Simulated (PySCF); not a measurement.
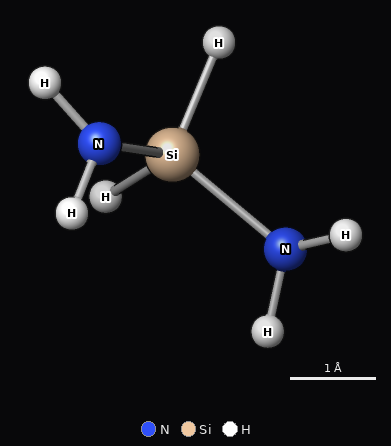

Figure 1. The starting structure (ball-and-stick view, seen at a tilt).

Geometry relaxation of SiN2H6

The run: geometry relaxation of SiN2H6, SMILES N[SiH2]N. Method and program: PBE0-D3(BJ)/def2-SVP geometry optimisation, gas phase (PySCF 2.14.0).

### Log
```
step   0  E = -402.22016090  max force = 0.040933
step   1  E = -402.22523936  max force = 0.007803
step   2  E = -402.22551808  max force = 0.001617
step   3  E = -402.22568514  max force = 0.002637
step   4  E = -402.22594294  max force = 0.005242
step   5  E = -402.22622895  max force = 0.005160
step   6  E = -402.22638154  max force = 0.002411
step   7  E = -402.22644414  max force = 0.000806
step   8  E = -402.22646531  max force = 0.001135
step   9  E = -402.22651831  max force = 0.002247
step  10  E = -402.22662502  max force = 0.004601
step  11  E = -402.22662906  max force = 0.008109
step  12  E = -402.22683883  max force = 0.004041
step  13  E = -402.22696819  max force = 0.002171
step  14  E = -402.22705336  max force = 0.001803
step  15  E = -402.22713610  max force = 0.000939
step  16  E = -402.22716587  max force = 0.000688
step  17  E = -402.22718291  max force = 0.000376
step  18  E = -402.22719009  max force = 0.000260
optimisation converged
```

### Trajectory as extended XYZ (Å, eV, eV/Å), 19 frames, from step=0 to step=18
```
9
Properties=species:S:1:pos:R:3:forces:R:3 step=0 energy=-10944.96806
N     1.5284   -0.0398    0.2367   -1.1550   1.3874  -0.7831
Si   -0.1114    0.5783    0.1574    0.8312  -1.1570   0.0129
N    -1.2732   -0.6631   -0.2213    1.8875   0.6031   0.9975
H     1.7441   -0.7466    0.8869    0.3262  -1.1146   0.9750
H     2.0088   -0.1856   -0.6339    0.2978  -0.0508  -0.3172
H    -0.4758    1.0326    1.4981   -0.2351   0.3929   0.4589
H    -0.0277    1.6705   -0.8221   -0.0219   0.4602  -0.3052
H    -2.2178   -0.4506   -0.1135   -2.1048   0.3519   0.2529
H    -1.1174   -1.2127   -1.0221    0.1741  -0.8732  -1.2917
9
Properties=species:S:1:pos:R:3:forces:R:3 step=1 energy=-10945.10626
N     1.3039   -0.1980    0.2559   -0.0303  -0.2531   0.1972
Si   -0.3133    0.4013    0.1515    0.0226   0.1956   0.0243
N    -1.4855   -0.8321   -0.1949   -0.3144  -0.0738  -0.1573
H     1.5314   -0.9408    0.9171   -0.0758   0.1858  -0.1873
H     1.8634   -0.2833   -0.5841    0.0241   0.0548  -0.0034
H    -0.7470    1.0059    1.4512    0.0034  -0.0712  -0.0366
H    -0.2316    1.5103   -0.8613    0.0331  -0.0798  -0.0187
H    -2.4801   -0.6211   -0.0701    0.4012  -0.0951  -0.0066
H    -1.3532   -1.3993   -1.0330   -0.0640   0.1368   0.1883
9
Properties=species:S:1:pos:R:3:forces:R:3 step=2 energy=-10945.11384
N     1.2985   -0.2007    0.2571   -0.0053  -0.0831   0.0150
Si   -0.3127    0.4066    0.1475    0.0032   0.0751   0.0172
N    -1.4830   -0.8299   -0.1949   -0.0374  -0.0050  -0.0502
H     1.5162   -0.9484    0.9075   -0.0112   0.0077  -0.0286
H     1.8691   -0.2708   -0.5771    0.0153   0.0538   0.0173
H    -0.7498    0.9989    1.4478   -0.0181  -0.0061  -0.0028
H    -0.2207    1.5078   -0.8691    0.0176  -0.0370  -0.0263
H    -2.4690   -0.6268   -0.0555    0.0559  -0.0248   0.0431
H    -1.3605   -1.3939   -1.0308   -0.0200   0.0195   0.0152
9
Properties=species:S:1:pos:R:3:forces:R:3 step=3 energy=-10945.11838
N     1.2956   -0.2061    0.2585   -0.0231   0.0229  -0.0632
Si   -0.3111    0.4104    0.1421   -0.0031  -0.0436   0.0168
N    -1.4830   -0.8261   -0.1967    0.1356   0.0407   0.0004
H     1.5041   -0.9650    0.8945    0.0218  -0.0796   0.0429
H     1.8855   -0.2461   -0.5639    0.0121   0.0471   0.0212
H    -0.7579    0.9948    1.4415   -0.0208   0.0401   0.0011
H    -0.2065    1.5022   -0.8812    0.0094  -0.0033  -0.0198
H    -2.4623   -0.6348   -0.0281   -0.1286   0.0106   0.0704
H    -1.3762   -1.3864   -1.0342   -0.0033  -0.0351  -0.0698
9
Properties=species:S:1:pos:R:3:forces:R:3 step=4 energy=-10945.12540
N     1.2912   -0.2183    0.2603   -0.0383   0.1051  -0.1069
Si   -0.3077    0.4130    0.1317   -0.0149  -0.1680   0.0151
N    -1.4853   -0.8188   -0.2015    0.2695   0.0842   0.0248
H     1.4866   -1.0027    0.8656    0.0502  -0.1414   0.0869
H     1.9219   -0.1902   -0.5309    0.0100   0.0336   0.0195
H    -0.7752    0.9944    1.4245   -0.0181   0.0896  -0.0005
H    -0.1777    1.4886   -0.9035   -0.0062   0.0389  -0.0064
H    -2.4523   -0.6534    0.0328   -0.2550   0.0310   0.0971
H    -1.4132   -1.3697   -1.0466    0.0028  -0.0729  -0.1297
9
Properties=species:S:1:pos:R:3:forces:R:3 step=5 energy=-10945.13318
N     1.2862   -0.2375    0.2597   -0.0475   0.0988  -0.0967
Si   -0.3032    0.4112    0.1174   -0.0182  -0.2084   0.0151
N    -1.4907   -0.8092   -0.2097    0.2653   0.0928   0.0043
H     1.4707   -1.0583    0.8178    0.0556  -0.1301   0.0831
H     1.9728   -0.1088   -0.4715    0.0114   0.0217   0.0105
H    -0.7992    1.0044    1.3953   -0.0025   0.1074  -0.0041
H    -0.1417    1.4697   -0.9303   -0.0273   0.0646   0.0110
H    -2.4348   -0.6855    0.1214   -0.2397   0.0280   0.0971
H    -1.4719   -1.3431   -1.0677    0.0029  -0.0748  -0.1203
9
Properties=species:S:1:pos:R:3:forces:R:3 step=6 energy=-10945.13733
N     1.2835   -0.2532    0.2557   -0.0423   0.0206  -0.0570
Si   -0.3009    0.4058    0.1099   -0.0001  -0.1240   0.0091
N    -1.4955   -0.8037   -0.2160    0.1156   0.0502  -0.0030
H     1.4686   -1.0948    0.7848    0.0322  -0.0479   0.0405
H     2.0025   -0.0590   -0.4279    0.0096   0.0167   0.0073
H    -0.8091    1.0212    1.3747    0.0089   0.0640  -0.0070
H    -0.1279    1.4611   -0.9408   -0.0250   0.0462   0.0180
H    -2.4227   -0.7083    0.1748   -0.1078   0.0126   0.0389
H    -1.5103   -1.3261   -1.0827    0.0089  -0.0384  -0.0469
9
Properties=species:S:1:pos:R:3:forces:R:3 step=7 energy=-10945.13904
N     1.2824   -0.2616    0.2511   -0.0271  -0.0414  -0.0323
Si   -0.3009    0.4005    0.1096    0.0138  -0.0187   0.0014
N    -1.4983   -0.8031   -0.2180   -0.0170   0.0069   0.0132
H     1.4749   -1.1062    0.7758    0.0067   0.0197   0.0017
H     2.0100   -0.0447   -0.4166    0.0040   0.0153   0.0120
H    -0.8058    1.0341    1.3683    0.0025   0.0078  -0.0043
H    -0.1318    1.4627   -0.9367   -0.0038   0.0123   0.0114
H    -2.4235   -0.7135    0.1853    0.0083   0.0006  -0.0173
H    -1.5188   -1.3252   -1.0863    0.0126  -0.0026   0.0141
9
Properties=species:S:1:pos:R:3:forces:R:3 step=8 energy=-10945.13962
N     1.2808   -0.2663    0.2458   -0.0174  -0.0583  -0.0285
Si   -0.3014    0.3983    0.1100    0.0139   0.0303   0.0025
N    -1.5000   -0.8031   -0.2167   -0.0460  -0.0084   0.0174
H     1.4787   -1.1099    0.7703   -0.0008   0.0315  -0.0046
H     2.0119   -0.0374   -0.4139    0.0041   0.0163   0.0127
H    -0.8036    1.0384    1.3669   -0.0011  -0.0117   0.0012
H    -0.1336    1.4651   -0.9325    0.0017  -0.0019   0.0041
H    -2.4261   -0.7135    0.1859    0.0335  -0.0002  -0.0278
H    -1.5186   -1.3287   -1.0832    0.0120   0.0027   0.0231
9
Properties=species:S:1:pos:R:3:forces:R:3 step=9 energy=-10945.14106
N     1.2747   -0.2797    0.2268    0.0037  -0.0802  -0.0295
Si   -0.3030    0.3946    0.1105    0.0080   0.1156   0.0080
N    -1.5043   -0.8027   -0.2113   -0.0745  -0.0362   0.0186
H     1.4866   -1.1207    0.7499   -0.0142   0.0397  -0.0052
H     2.0179   -0.0126   -0.4039    0.0069   0.0200   0.0133
H    -0.7989    1.0459    1.3652   -0.0049  -0.0425   0.0125
H    -0.1367    1.4718   -0.9227    0.0070  -0.0261  -0.0110
H    -2.4322   -0.7127    0.1883    0.0589   0.0015  -0.0365
H    -1.5159   -1.3409   -1.0703    0.0091   0.0082   0.0299
9
Properties=species:S:1:pos:R:3:forces:R:3 step=10 energy=-10945.14396
N     1.2597   -0.3085    0.1769    0.0554  -0.1148  -0.0462
Si   -0.3064    0.3906    0.1096   -0.0200   0.2366   0.0219
N    -1.5115   -0.8016   -0.1983   -0.0938  -0.0789   0.0141
H     1.4965   -1.1447    0.6956   -0.0394   0.0358   0.0183
H     2.0315    0.0474   -0.3693    0.0159   0.0347   0.0060
H    -0.7885    1.0559    1.3645   -0.0058  -0.0795   0.0299
H    -0.1435    1.4864   -0.9062    0.0079  -0.0569  -0.0333
H    -2.4410   -0.7136    0.1981    0.0780   0.0063  -0.0398
H    -1.5088   -1.3688   -1.0384    0.0019   0.0166   0.0291
9
Properties=species:S:1:pos:R:3:forces:R:3 step=11 energy=-10945.14407
N     1.2303   -0.3561    0.0522    0.2697  -0.1618  -0.0462
Si   -0.3101    0.3895    0.1032   -0.1579   0.4170   0.0525
N    -1.5161   -0.8012   -0.1734   -0.1084  -0.1412  -0.0075
H     1.4950   -1.1801    0.5752   -0.1187  -0.0397   0.1051
H     2.0431    0.1511   -0.2672    0.0443   0.1002  -0.0674
H    -0.7555    1.0625    1.3716    0.0137  -0.1270   0.0566
H    -0.1668    1.5217   -0.8779   -0.0047  -0.0951  -0.0656
H    -2.4458   -0.7229    0.2225    0.0812   0.0125  -0.0333
H    -1.4862   -1.4216   -0.9739   -0.0193   0.0351   0.0057
9
Properties=species:S:1:pos:R:3:forces:R:3 step=12 energy=-10945.14978
N     1.2434   -0.3371    0.1050    0.0786  -0.0748  -0.0761
Si   -0.3109    0.3927    0.1085   -0.0180   0.2078   0.0338
N    -1.5150   -0.8032   -0.1802   -0.0330  -0.0760   0.0111
H     1.4970   -1.1570    0.6413   -0.0452   0.0280   0.0357
H     2.0400    0.1070   -0.3319   -0.0075   0.0171   0.0197
H    -0.7645    1.0510    1.3794   -0.0063  -0.0729   0.0268
H    -0.1642    1.5054   -0.8919    0.0051  -0.0583  -0.0378
H    -2.4507   -0.7103    0.1965    0.0368   0.0083  -0.0121
H    -1.4870   -1.4057   -0.9943   -0.0106   0.0207  -0.0012
9
Properties=species:S:1:pos:R:3:forces:R:3 step=13 energy=-10945.15330
N     1.2409   -0.3430    0.0830    0.0294  -0.0378  -0.0731
Si   -0.3114    0.3955    0.1061    0.0030   0.1116   0.0268
N    -1.5139   -0.8045   -0.1761    0.0031  -0.0533   0.0147
H     1.4907   -1.1539    0.6347   -0.0215   0.0271   0.0299
H     2.0441    0.1224   -0.3188   -0.0054   0.0011   0.0259
H    -0.7547    1.0409    1.3871   -0.0059  -0.0398   0.0138
H    -0.1734    1.5059   -0.8968    0.0018  -0.0326  -0.0225
H    -2.4482   -0.7127    0.2024    0.0076   0.0081  -0.0011
H    -1.4860   -1.4076   -0.9893   -0.0120   0.0157  -0.0143
9
Properties=species:S:1:pos:R:3:forces:R:3 step=14 energy=-10945.15562
N     1.2297   -0.3710   -0.0269    0.0603   0.0276   0.0306
Si   -0.3085    0.3998    0.0919   -0.0927  -0.0689  -0.0215
N    -1.5066   -0.8121   -0.1615    0.0686  -0.0030   0.0166
H     1.4614   -1.1356    0.5948   -0.0077  -0.0764   0.0519
H     2.0498    0.1865   -0.2308    0.0395   0.0373  -0.0584
H    -0.7054    1.0050    1.4081    0.0152   0.0367  -0.0115
H    -0.2120    1.5149   -0.9079   -0.0123   0.0298   0.0162
H    -2.4300   -0.7332    0.2419   -0.0504   0.0079   0.0146
H    -1.4902   -1.4114   -0.9771   -0.0205   0.0091  -0.0385
9
Properties=species:S:1:pos:R:3:forces:R:3 step=15 energy=-10945.15787
N     1.2408   -0.3524    0.0429   -0.0483   0.0001  -0.0420
Si   -0.3100    0.3969    0.0973    0.0241  -0.0381   0.0038
N    -1.5101   -0.8105   -0.1711    0.0338  -0.0198   0.0147
H     1.4777   -1.1409    0.6324    0.0188   0.0186   0.0142
H     2.0560    0.1506   -0.2834    0.0036  -0.0078   0.0204
H    -0.7355    1.0190    1.3955   -0.0035   0.0185  -0.0036
H    -0.1934    1.5008   -0.9133   -0.0009   0.0133   0.0069
H    -2.4349   -0.7260    0.2305   -0.0174   0.0076   0.0029
H    -1.5024   -1.3944   -0.9984   -0.0102   0.0075  -0.0173
9
Properties=species:S:1:pos:R:3:forces:R:3 step=16 energy=-10945.15868
N     1.2393   -0.3573    0.0271   -0.0235   0.0004  -0.0246
Si   -0.3100    0.3952    0.0961    0.0067  -0.0309  -0.0010
N    -1.5094   -0.8138   -0.1679    0.0354  -0.0162   0.0144
H     1.4780   -1.1350    0.6304    0.0127   0.0077   0.0126
H     2.0556    0.1593   -0.2752   -0.0013  -0.0025   0.0103
H    -0.7274    1.0153    1.3982   -0.0022   0.0153  -0.0048
H    -0.2008    1.5026   -0.9116    0.0003   0.0104   0.0056
H    -2.4348   -0.7270    0.2319   -0.0178   0.0070   0.0039
H    -1.5025   -1.3964   -0.9963   -0.0102   0.0088  -0.0165
9
Properties=species:S:1:pos:R:3:forces:R:3 step=17 energy=-10945.15914
N     1.2391   -0.3647    0.0048    0.0078  -0.0028   0.0154
Si   -0.3090    0.3903    0.0926   -0.0141  -0.0076  -0.0079
N    -1.5079   -0.8208   -0.1639    0.0193  -0.0140   0.0118
H     1.4798   -1.1235    0.6319    0.0023  -0.0108   0.0043
H     2.0551    0.1736   -0.2595    0.0014   0.0099  -0.0120
H    -0.7158    1.0093    1.3990    0.0014   0.0079  -0.0035
H    -0.2111    1.5014   -0.9124    0.0008   0.0055   0.0027
H    -2.4314   -0.7306    0.2401   -0.0113   0.0057   0.0004
H    -1.5107   -1.3921   -1.0003   -0.0076   0.0060  -0.0112
9
Properties=species:S:1:pos:R:3:forces:R:3 step=18 energy=-10945.15934
N     1.2405   -0.3630    0.0123    0.0003  -0.0043   0.0068
Si   -0.3093    0.3890    0.0934   -0.0047  -0.0012  -0.0047
N    -1.5081   -0.8221   -0.1642    0.0133  -0.0134   0.0105
H     1.4837   -1.1221    0.6380    0.0037  -0.0023   0.0004
H     2.0549    0.1705   -0.2661   -0.0019   0.0047  -0.0032
H    -0.7189    1.0107    1.3975   -0.0007   0.0037  -0.0025
H    -0.2096    1.4989   -0.9130    0.0017   0.0022   0.0008
H    -2.4324   -0.7290    0.2377   -0.0064   0.0049  -0.0008
H    -1.5127   -1.3899   -1.0032   -0.0054   0.0057  -0.0072
```

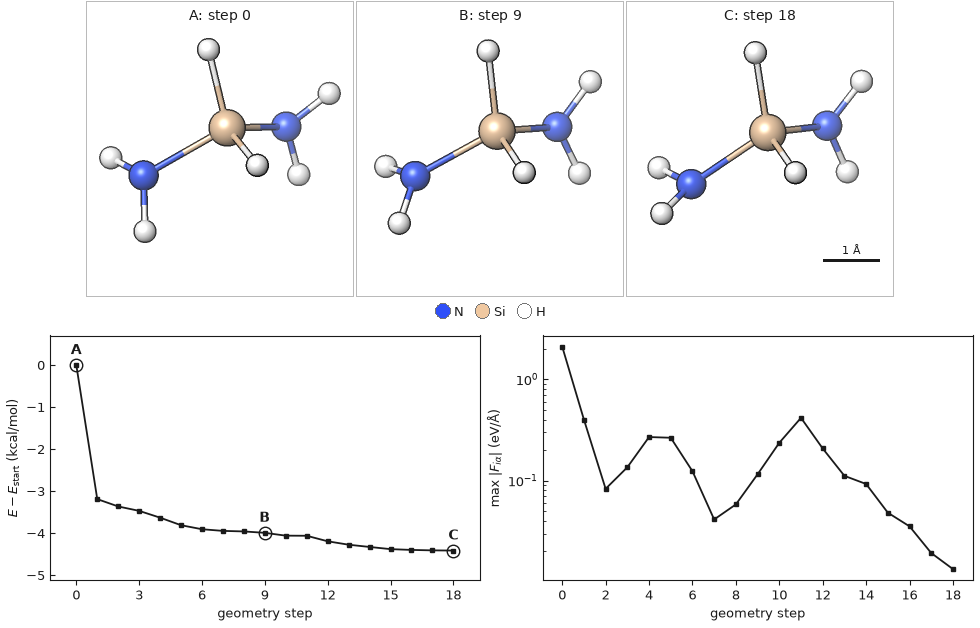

Figure 2. Frames of the relaxation (ball-and-stick view, seen at an oblique angle) above the curves, on which the letters mark them (steps are counted from 0).

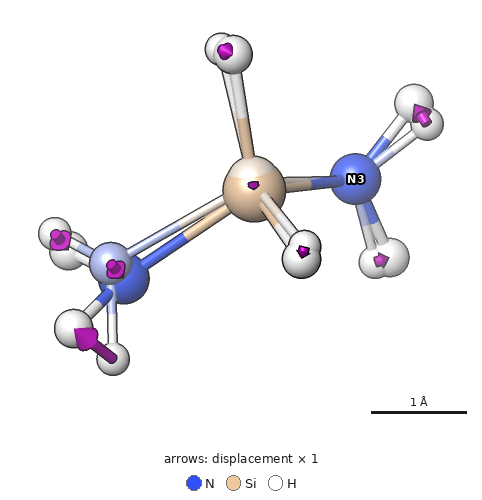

Figure 3. Start (faint) and end (solid) with the displacements as pink arrows, at true length (ball-and-stick view, seen at an oblique angle). The two geometries are laid on each other by the best rigid fit. Over 18 geometry steps the energy falls by 4.41 kcal/mol. The largest force component goes from 2.1 to 0.013 eV/Å. The largest move after the best rigid fit is that of H5, 0.70 Å. By element the largest moves are H 0.70 Å, N 0.28 Å, Si 0.09 Å. Among the contacts that change: Si2–H6 1.462 → 1.502 Å, N3–H8 0.974 → 1.012 Å, Si2–H7 1.469 → 1.501 Å, N1–Si2 1.754 → 1.724 Å. Among the angles that change: N1–Si2–H6 107.5° → 117.8°, H6–Si2–H7 113.2° → 107.1°, N1–Si2–N3 112.5° → 108.2°. (Atoms are counted from 1 in the order of the input.)

This output came from the following input.

### Input
```
{"job": {"xc": "PBE0", "basis": "def2-SVP", "d3": "d3bj", "grid": 1, "shake": 0.01, "kind": "geom"}, "charge": 0, "multiplicity": 1}
N      1.528360    -0.039850     0.236670
Si    -0.111450     0.578320     0.157400
N     -1.273250    -0.663140    -0.221260
H      1.744070    -0.746600     0.886920
H      2.008750    -0.185630    -0.633890
H     -0.475800     1.032570     1.498130
H     -0.027650     1.670510    -0.822080
H     -2.217780    -0.450630    -0.113520
H     -1.117430    -1.212690    -1.022100
```

The first line tells a small driver script what to run in PySCF; the rest is the geometry in Å.

Launch command:
```bash
OMP_NUM_THREADS=1 python <driver script> task.json out
```

### Key numbers

| quantity | value |
| --- | --- |
| outcome | converged |
| total energy | −402.227190 hartree |
| dipole moment | 0.83 D |
| point group | C2 |
| hardware | 1 CPU thread, shared host |
| wall time | 30 s |
| peak memory | 0.33 GiB |

Hardware: one thread of Arm Neoverse V1. The machine was shared with other jobs.
